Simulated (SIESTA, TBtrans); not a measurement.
# 5 atomic layers of Ge(001), Ge-terminated, between Au(100) leads (relaxed at zero bias, lead layers held): electron transport, part 2 of 3

A study of how the conductance of 5 atomic layers of Ge(001), Ge-terminated, between Au(100) leads (relaxed at zero bias, lead layers held) changes with the level of theory. The current runs along the third cell vector; the first and last atoms are layers of the leads.

SIESTA 5.4.2 and TBtrans 5.4.2; PBE, numerical atomic orbitals (DZP), PseudoDojo norm-conserving files converted to PSML; other levels are named step by step (the session's first sound run).

So far. Step 2 (Relaxation with the leads held): The path lists 12 of the run's 13 geometries; the energy of the last one is missing from the table. From the first geometry to the last the energy changes by -0.296 eV.

## (3) One principal layer of the lead

This step: PBE, numerical atomic orbitals (DZP), PseudoDojo norm-conserving files converted to PSML; periodic bulk run (SIESTA 5.4.2).

System of this step: principal layer of the lead. The cell holds 8 atoms: 8 Au. Cell: a = 4.170 Å, b = 4.170 Å, c = 8.340 Å, α = 90.0°, β = 90.0°, γ = 90.0°. The structure's axis is c.

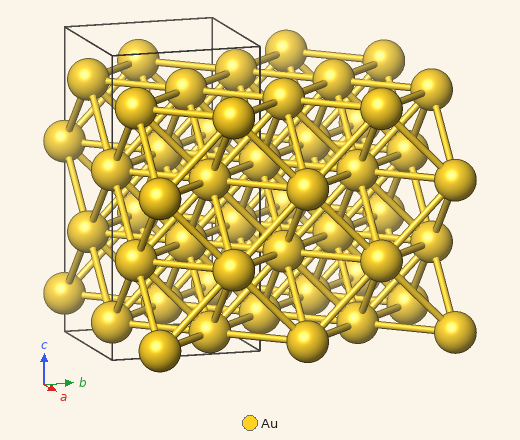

The cell of this step (gold yellow). 2×2×1 cells are drawn. Some periodic images of atoms are drawn too.

The half-infinite leads enter through self-energies, which come from the Hamiltonian of one bulk principal layer. This run also gives the lead's Fermi level, to which the junction is matched.

File ELEC.fdf:

```
SystemLabel ELEC
NumberOfAtoms 8
NumberOfSpecies 2
%block ChemicalSpeciesLabel
  1 79 Au
  2 32 Ge
%endblock ChemicalSpeciesLabel
LatticeConstant 1.0 Ang
%block LatticeVectors
  4.170000 0.000000 0.000000
  0.000000 4.170000 0.000000
  0.000000 0.000000 8.340000
%endblock LatticeVectors
AtomicCoordinatesFormat Ang
%block AtomicCoordinatesAndAtomicSpecies
  0.000000 0.000000 1.042500 1
  2.085000 2.085000 1.042500 1
  2.085000 0.000000 3.127500 1
  0.000000 2.085000 3.127500 1
  0.000000 0.000000 5.212500 1
  2.085000 2.085000 5.212500 1
  2.085000 0.000000 7.297500 1
  0.000000 2.085000 7.297500 1
%endblock AtomicCoordinatesAndAtomicSpecies
XC.Functional GGA
XC.Authors PBE
PAO.BasisSize DZP
PAO.EnergyShift 0.01 Ry
PAO.SplitNorm 0.15
Mesh.Cutoff 300 Ry
ElectronicTemperature 300 K
Spin non-polarized
MaxSCFIterations 200
SCF.MustConverge true
SCF.DM.Tolerance 0.0001
SCF.H.Tolerance 0.001 eV
SCF.Mixer.Method Pulay
SCF.Mixer.Weight 0.05
SCF.Mixer.History 10
WriteMullikenPop 1
%block kgrid.MonkhorstPack
  6 0 0 0.0
  0 6 0 0.0
  0 0 12 0.0
%endblock kgrid.MonkhorstPack
Diag.ParallelOverK true
TS.HS.Save true
TS.DE.Save true
```

On the command line:

```sh
$ OMP_NUM_THREADS=1 mpirun -n 4 siesta ELEC.fdf > periodic.lead.out
```

Log:

```text
[set-up: chosen lines alone; mixer, timer, moment and ruler lines and repeats of a warning are left out throughout]
                           *  WELCOME TO SIESTA  *
reinit: Reading from file ELEC.fdf
reinit: System Label: ELEC
Semicore shell(s) with  8 electrons included in the valence for Au
Semicore shell(s) with 10 electrons included in the valence for Ge
%block PAO.Basis                 # Define Basis set
# WARNING: This information might be incomplete!
Au                    5                    # Species label, number of l-shells
 n=5   0   1                         # n, l, Nzeta
   2.437
   1.000
 n=6   0   2                         # n, l, Nzeta
   6.130      4.444
   1.000      1.000
 n=5   1   1                         # n, l, Nzeta
   2.867
   1.000
 n=6   1   1                         # n, l, Nzeta
   6.130
   1.000
 n=5   2   2                         # n, l, Nzeta
   4.668      3.122
   1.000      1.000
Ge                    4                    # Species label, number of l-shells
 n=4   0   2                         # n, l, Nzeta
   5.264      3.748
   1.000      1.000
 n=4   1   2                         # n, l, Nzeta
   6.996      5.083
   1.000      1.000
 n=3   2   1                         # n, l, Nzeta
   2.782
   1.000
 n=4   2   1                         # n, l, Nzeta
   6.996
   1.000
%endblock PAO.Basis
siesta: System type = bulk
initatomlists: Number of atoms, orbitals, and projectors:      8   152   200
redata: Spin configuration                          = none
redata: Mesh Cutoff                                 =   300.0000 Ry
redata: Max. number of SCF Iter                     =      200
Total number of electrons:   152.000000
siesta: k-grid: Number of k-points = 240
Attempting to read DM from file... Failed...
InitMesh: MESH = 48 x 48 x 90 = 207360
InitMesh: Mesh cutoff (required, used) =   300.000   321.851 Ry
[...]
iscf     Eharris(eV)        E_KS(eV)     FreeEng(eV)     dDmax    Ef(eV) dHmax(eV)
   scf:    1   -32185.910798   -32225.055074   -32225.065596  1.796731  0.693016 11.990292
   scf:    2   -32236.641173   -32230.953244   -32230.963551  0.103014  0.419524 10.613905
   scf:    3   -32260.927681   -32251.847213   -32251.854933  0.662901 -1.443272  0.136670
   scf:    4   -32251.781225   -32251.820534   -32251.828362  0.018868 -1.514937  0.263518
   scf:    5   -32251.868657   -32251.850413   -32251.858054  0.016492 -1.559256  0.049754
   scf:    6   -32251.846700   -32251.849534   -32251.857133  0.007368 -1.545263  0.079564
   scf:    7   -32251.851424   -32251.850924   -32251.858540  0.005021 -1.556453  0.006072
mix: Pulay -- inversion failed, > SVD [rank/size] 4 / 6
   scf:    8   -32251.850933   -32251.850933   -32251.858547  0.000454 -1.555685  0.001430
   scf:    9   -32251.850932   -32251.850932   -32251.858547  0.000003 -1.555665  0.001424
   scf:   10   -32251.850932   -32251.850932   -32251.858547  0.000007 -1.555657  0.001343
   scf:   11   -32251.850932   -32251.850932   -32251.858547  0.000006 -1.555649  0.001265
   scf:   12   -32251.850932   -32251.850932   -32251.858548  0.000097 -1.555519  0.000104
SCF Convergence by DM+H criterion
max |DM_out - DM_in|         :     0.0000974670
max |H_out - H_in|      (eV) :     0.0001039716
SCF cycle converged after 12 iterations
[...]
siesta: E_KS(eV) =           -32251.8509
[...]
Max    0.027535    constrained
[...]
siesta: Final energy (eV):
siesta:  Band Struct. =   -5007.516818
siesta:       Kinetic =    9241.665178
siesta:       Hartree =    5919.500859
siesta:         Edftu =       0.000000
siesta:       Eso     =       0.000000
siesta:    Ext. field =       0.000000
siesta:         Exch. =   -5336.336898
siesta:         Corr. =    -329.981047
siesta:     Bulk bias =       0.000000
siesta:   Exch.-corr. =   -5666.317945
siesta:  Ion-electron =  -22022.385210
siesta:       Ion-ion =  -19724.313815
siesta:       Ekinion =       0.000000
siesta: D3 dispersion =       0.000000
siesta:         Total =  -32251.850932
siesta:         Fermi =      -1.555519
[...]
WARNING: BASIS_ENTHALPY and BASIS_HARRIS_ENTHALPY files are deprecated. They will be removed in future releases.
[...]
Mulliken Atomic Populations:
Atom #   charge [q] valence [e]  Species
     1     0.000000   19.000000  Au
     2     0.000000   19.000000  Au
     3    -0.000000   19.000000  Au
     4     0.000000   19.000000  Au
     5    -0.000000   19.000000  Au
     6     0.000000   19.000000  Au
     7    -0.000000   19.000000  Au
     8    -0.000000   19.000000  Au
--------------------
 Total     0.000000
[...]
Job completed
Job completed
```

Elapsed: 20 s, on 4 MPI ranks of Arm Neoverse V1, shared host; peak memory 0.74 GiB.

Numbers from this step:

- free energy: -32251.8585 eV
- Fermi energy: -1.556 eV
- orbitals: 152
- largest coupling past the next principal layer: 0 eV

SIESTA lists orbital radii in bohr. The longest on the lead's atoms, 6.13 bohr, is 3.24 Å, so two such orbitals overlap up to 6.49 Å; the nearest atoms of layers two apart are 10.63 Å apart. The projectors of the pseudopotentials let the Hamiltonian reach a little farther than the overlap.

A principal layer may touch only the next one. The stored Hamiltonian has no element past the next layer.

## (4) Self-consistent junction, 0 V, case PBE, DZP, periodic

This step: PBE, numerical atomic orbitals (DZP), PseudoDojo norm-conserving files converted to PSML; periodic run of the junction (SIESTA 5.4.2).

System of this step: 5 atomic layers of Ge(001), Ge-terminated, between Au(100) leads as built, then relaxed. The cell holds 31 atoms: 26 Au and 5 Ge. Its edges and angles: a = 4.170 Å, b = 4.170 Å, c = 33.895 Å, α = 90.0°, β = 90.0°, γ = 90.0°. Regions: left electrode layer, 8 atoms (8 Au); scattering region, 15 atoms (10 Au and 5 Ge); right electrode layer, 8 atoms (8 Au). The structure's axis is c.

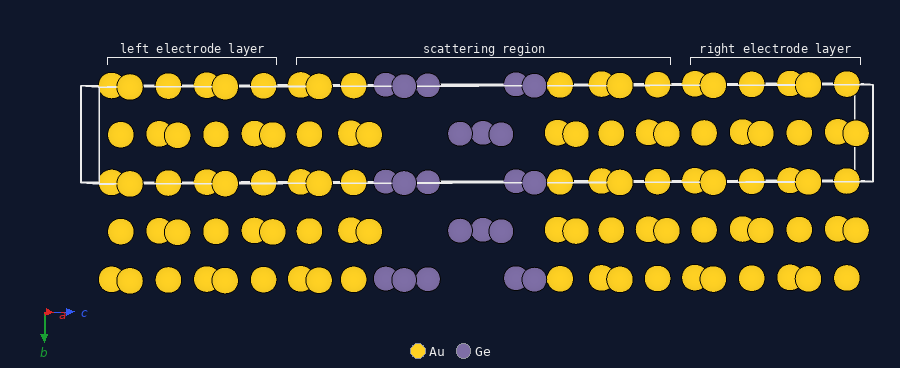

The cell of this step (gold yellow, germanium purple). 1×2×1 cells are drawn. Some periodic images of atoms are drawn too.

The junction runs as a periodic cell, and its Hamiltonian is saved for the transmission.

File DEV.fdf:

```
SystemLabel DEV
NumberOfAtoms 31
NumberOfSpecies 2
%block ChemicalSpeciesLabel
  1 79 Au
  2 32 Ge
%endblock ChemicalSpeciesLabel
LatticeConstant 1.0 Ang
%block LatticeVectors
  4.170000 0.000000 0.000000
  0.000000 4.170000 0.000000
  0.000000 0.000000 33.895206
%endblock LatticeVectors
AtomicCoordinatesFormat Ang
%block AtomicCoordinatesAndAtomicSpecies
  0.000000 0.000000 1.042500 1
  2.085000 2.085000 1.042500 1
  2.085000 0.000000 3.127500 1
  0.000000 2.085000 3.127500 1
  0.000000 0.000000 5.212500 1
  2.085000 2.085000 5.212500 1
  2.085000 0.000000 7.297500 1
  0.000000 2.085000 7.297500 1
  0.000000 0.000000 9.327033 1
  2.085000 2.085000 9.306190 1
  2.085000 -0.000000 11.242937 1
  0.000000 2.085000 11.523437 1
  0.000001 -0.000000 13.053064 2
  2.085000 0.000000 14.498871 2
  2.085000 2.085000 15.904461 2
  -0.000000 2.085000 17.309214 2
  0.000000 -0.000001 18.759208 2
  2.085000 -0.000000 20.292375 1
  -0.000000 2.085000 20.581084 1
  0.000000 -0.000000 22.507611 1
  2.085000 2.085000 22.533614 1
  2.085000 0.000000 24.559037 1
  -0.000000 2.085000 24.563464 1
  0.000000 0.000000 26.597706 1
  2.085000 2.085000 26.597706 1
  2.085000 0.000000 28.682706 1
  0.000000 2.085000 28.682706 1
  0.000000 0.000000 30.767706 1
  2.085000 2.085000 30.767706 1
  2.085000 0.000000 32.852706 1
  0.000000 2.085000 32.852706 1
%endblock AtomicCoordinatesAndAtomicSpecies
XC.Functional GGA
XC.Authors PBE
PAO.BasisSize DZP
PAO.EnergyShift 0.01 Ry
PAO.SplitNorm 0.15
Mesh.Cutoff 300 Ry
ElectronicTemperature 300 K
Spin non-polarized
MaxSCFIterations 200
SCF.MustConverge true
SCF.DM.Tolerance 0.0001
SCF.H.Tolerance 0.001 eV
SCF.Mixer.Method Pulay
SCF.Mixer.Weight 0.05
SCF.Mixer.History 10
WriteMullikenPop 1
%block kgrid.MonkhorstPack
  6 0 0 0.0
  0 6 0 0.0
  0 0 2 0.0
%endblock kgrid.MonkhorstPack
%block TS.Elecs
  Left
  Right
%endblock TS.Elecs
%block TS.Elec.Left
  HS ELEC.TSHS
  DM-init bulk
  chemical-potential Left
  semi-inf-direction -A3
  electrode-position 1
  bulk true
  Eta 0.0001 eV
  Out-of-core true
  tbt.Out-of-core false
%endblock TS.Elec.Left
%block TS.Elec.Right
  HS ELEC.TSHS
  DM-init bulk
  chemical-potential Right
  semi-inf-direction +A3
  electrode-position end -1
  bulk true
  Eta 0.0001 eV
  Out-of-core true
  tbt.Out-of-core false
%endblock TS.Elec.Right
%block TS.ChemPots
  Left
  Right
%endblock TS.ChemPots
%block TS.ChemPot.Left
  mu V/2
  contour.eq
    begin
      C-Left
      T-Left
    end
%endblock TS.ChemPot.Left
%block TS.Contour.C-Left
  part circle
  from -130.0 eV + V/2 to -10 kT + V/2
  points 40
  method g-legendre
%endblock TS.Contour.C-Left
%block TS.Contour.T-Left
  part tail
  from prev to inf
  points 10
  method g-fermi
%endblock TS.Contour.T-Left
%block TS.ChemPot.Right
  mu -V/2
  contour.eq
    begin
      C-Right
      T-Right
    end
%endblock TS.ChemPot.Right
%block TS.Contour.C-Right
  part circle
  from -130.0 eV - V/2 to -10 kT - V/2
  points 40
  method g-legendre
%endblock TS.Contour.C-Right
%block TS.Contour.T-Right
  part tail
  from prev to inf
  points 10
  method g-fermi
%endblock TS.Contour.T-Right
TS.Elecs.Neglect.Principal true
TS.Contours.Eq.Pole 2.5 eV
%block TS.Contours.nEq
  neq
%endblock TS.Contours.nEq
%block TS.Contour.nEq.neq
  part line
  from -|V|/2 - 5 kT to |V|/2 + 5 kT
  delta 0.02 eV
  method mid-rule
%endblock TS.Contour.nEq.neq
Diag.ParallelOverK true
SaveElectrostaticPotential true
DM.UseSaveDM true
SolutionMethod diagon
TS.HS.Save true
```

On the command line:

```sh
$ OMP_NUM_THREADS=1 mpirun -n 4 siesta DEV.fdf > periodic.scf0.out
```

Log:

```text
[set-up: chosen lines alone; mixer, timer, moment and ruler lines and repeats of a warning are left out throughout]
                           *  WELCOME TO SIESTA  *
reinit: Reading from file DEV.fdf
reinit: System Label: DEV
Semicore shell(s) with  8 electrons included in the valence for Au
Semicore shell(s) with 10 electrons included in the valence for Ge
# WARNING: This information might be incomplete!
siesta: System type = bulk
initatomlists: Number of atoms, orbitals, and projectors:     31   584   740
redata: Spin configuration                          = none
redata: Mesh Cutoff                                 =   300.0000 Ry
redata: Max. number of SCF Iter                     =      200
Total number of electrons:   564.000000
siesta: k-grid: Number of k-points = 46
Attempting to read DM from file... Failed...
InitMesh: MESH = 48 x 48 x 360 = 829440
InitMesh: Mesh cutoff (required, used) =   300.000   311.767 Ry
[...]
iscf     Eharris(eV)        E_KS(eV)     FreeEng(eV)     dDmax    Ef(eV) dHmax(eV)
   scf:    1  -114231.378823  -116045.402178  -116045.427906  1.744928 -0.032567196.095532
   scf:    2   -66064.155837  -101782.877139  -101782.920111  9.910551  0.968183702.478280
   scf:    3  -115768.092939  -116848.288688  -116848.314472 10.085253 -0.433141 56.060877
   scf:    4  -116925.689030  -116907.716480  -116907.749218  0.265732 -0.539685 18.372588
   scf:    5  -116893.712183  -116909.274827  -116909.302855  0.149164 -0.663020 27.187614
   scf:    6  -116934.262789  -116926.794840  -116926.826673  0.124820 -0.777338  8.985999
   scf:    7  -116983.104974  -116961.328572  -116961.353046  0.437390 -1.589083  5.217551
   scf:    8  -116965.249042  -116964.236112  -116964.257060  0.150829 -1.853070  1.793679
   scf:    9  -116964.411346  -116964.340221  -116964.360833  0.019461 -1.879623  1.954181
   scf:   10  -116964.412238  -116964.506736  -116964.527139  0.036431 -1.909557  0.879749
   scf:   11  -116964.441343  -116964.510877  -116964.531384  0.018523 -1.927736  1.591101
   scf:   12  -116964.576953  -116964.552902  -116964.573513  0.009179 -1.932336  0.904382
   scf:   13  -116964.557018  -116964.565667  -116964.586557  0.005451 -1.938510  0.355360
   scf:   14  -116964.535004  -116964.561550  -116964.582536  0.010655 -1.954777  0.702074
   scf:   15  -116964.574566  -116964.569712  -116964.590703  0.003323 -1.958325  0.399067
   scf:   16  -116964.574591  -116964.573611  -116964.594641  0.002258 -1.958797  0.065186
   scf:   17  -116964.573930  -116964.573799  -116964.594821  0.000611 -1.959599  0.028137
   scf:   18  -116964.573949  -116964.573879  -116964.594901  0.000581 -1.960073  0.017206
   scf:   19  -116964.573981  -116964.573936  -116964.594958  0.000781 -1.960781  0.012333
   scf:   20  -116964.574017  -116964.573980  -116964.594996  0.000826 -1.961829  0.007412
   scf:   21  -116964.574000  -116964.573990  -116964.595006  0.000332 -1.962318  0.006099
   scf:   22  -116964.574001  -116964.573996  -116964.595017  0.000407 -1.962921  0.004816
   scf:   23  -116964.573983  -116964.573992  -116964.595023  0.000622 -1.963821  0.002263
   scf:   24  -116964.573994  -116964.573993  -116964.595024  0.000128 -1.963826  0.002764
   scf:   25  -116964.573992  -116964.573992  -116964.595024  0.000036 -1.963932  0.002013
   scf:   26  -116964.573989  -116964.573991  -116964.595024  0.000062 -1.964115  0.000842
SCF Convergence by DM+H criterion
max |DM_out - DM_in|         :     0.0000617835
max |H_out - H_in|      (eV) :     0.0008422457
SCF cycle converged after 26 iterations
[...]
siesta: E_KS(eV) =          -116964.5740
[...]
Max    0.307429    constrained
[...]
siesta: Final energy (eV):
siesta:  Band Struct. =  -17989.072614
siesta:       Kinetic =   39180.266215
siesta:       Hartree =   54601.564714
siesta:         Edftu =       0.000000
siesta:       Eso     =       0.000000
siesta:    Ext. field =       0.000000
siesta:         Exch. =  -20159.225604
siesta:         Corr. =   -1229.111375
siesta:     Bulk bias =       0.000000
siesta:   Exch.-corr. =  -21388.336979
siesta:  Ion-electron = -151173.841072
siesta:       Ion-ion =  -38184.226869
siesta:       Ekinion =       0.000000
siesta: D3 dispersion =       0.000000
siesta:         Total = -116964.573991
siesta:         Fermi =      -1.964115
siesta: Atomic forces (eV/Ang):
siesta:      1   -0.000000    0.000000   -0.003812
siesta:      2    0.000000   -0.000000   -0.022713
siesta:      3   -0.000000    0.000000   -0.011458
siesta:      4    0.000000   -0.000000   -0.015292
siesta:      5   -0.000000    0.000000    0.025005
siesta:      6    0.000000   -0.000000   -0.038766
siesta:      7   -0.000000   -0.000000   -0.296349
siesta:      8    0.000000    0.000000   -0.307429
siesta:      9   -0.000000    0.000000   -0.045445
siesta:     10    0.000000   -0.000000   -0.026306
siesta:     11    0.000002    0.000000    0.087844
siesta:     12   -0.000001   -0.000000   -0.191285
siesta:     13   -0.000010    0.000000   -0.129451
siesta:     14    0.000008    0.000000    0.034491
siesta:     15   -0.000000    0.000000   -0.003329
siesta:     16   -0.000000   -0.000009   -0.002291
siesta:     17   -0.000000    0.000010    0.154807
siesta:     18    0.000000    0.000001    0.215898
siesta:     19   -0.000000   -0.000001   -0.035717
siesta:     20   -0.000000    0.000000    0.072787
siesta:     21    0.000000   -0.000000    0.075187
siesta:     22   -0.000000   -0.000000    0.019793
siesta:     23    0.000000    0.000000   -0.013456
siesta:     24   -0.000000    0.000000    0.183952
siesta:     25    0.000000   -0.000000    0.249807
siesta:     26    0.000000   -0.000000    0.002878
siesta:     27   -0.000000    0.000000   -0.002983
siesta:     28   -0.000000    0.000000    0.017927
siesta:     29    0.000000   -0.000000    0.037461
siesta:     30    0.000000    0.000000    0.006277
siesta:     31   -0.000000   -0.000000    0.000423
siesta: ----------------------------------------
siesta:    Tot   -0.000000    0.000000    0.038459
[...]
WARNING: BASIS_ENTHALPY and BASIS_HARRIS_ENTHALPY files are deprecated. They will be removed in future releases.
[...]
Mulliken Atomic Populations:
Atom #   charge [q] valence [e]  Species
     1    -0.001874   19.001874  Au
     2    -0.000399   19.000399  Au
     3     0.000721   18.999279  Au
     4     0.000571   18.999429  Au
     5     0.004638   18.995362  Au
     6     0.004869   18.995131  Au
     7    -0.000533   19.000533  Au
     8    -0.004541   19.004541  Au
     9     0.003933   18.996067  Au
    10    -0.068010   19.068010  Au
    11     0.158445   18.841555  Au
    12     0.427773   18.572227  Au
    13    -0.630276   14.630276  Ge
    14     0.108659   13.891341  Ge
    15    -0.009494   14.009494  Ge
    16     0.107604   13.892396  Ge
    17    -0.626886   14.626886  Ge
    18     0.424115   18.575885  Au
    19     0.152138   18.847862  Au
    20     0.009579   18.990421  Au
    21    -0.058783   19.058783  Au
    22    -0.008329   19.008329  Au
    23    -0.003689   19.003689  Au
    24     0.001227   18.998773  Au
    25     0.001642   18.998358  Au
    26     0.002999   18.997001  Au
    27     0.003317   18.996683  Au
    28    -0.001789   19.001789  Au
    29    -0.000415   19.000415  Au
    30     0.001394   18.998606  Au
    31     0.001393   18.998607  Au
--------------------
 Total    -0.000000
[...]
Job completed
Job completed
```

Elapsed: 4.9 min, on 4 MPI ranks; peak memory 1.2 GiB.

This step gave:

```yaml
free_energy: -116964.5950 eV
fermi_energy: -1.964 eV
orbitals: 584
lead_step: -0.02603 eV
```

This run is periodic; the leads' self-energies come in only at the next step. Counted from each run's Fermi level, the end layer's on-site energies lie 0.026 eV from those of the bulk electrode, a small step on average.

[end of part 2 of 3]

[Logs are printed without paths, hosts, clocks, repeated set-up lines and the standing remarks that a program may print on its own settings, such as how far it seeks lower states.]

[Hosts, paths, dates, database ids (printed as entryN), source tags and the programs' standing remarks are cut or masked in the printed files.]

[The hand estimate by Mott's formula is printed only where it lies within 25 % of the full integral.]
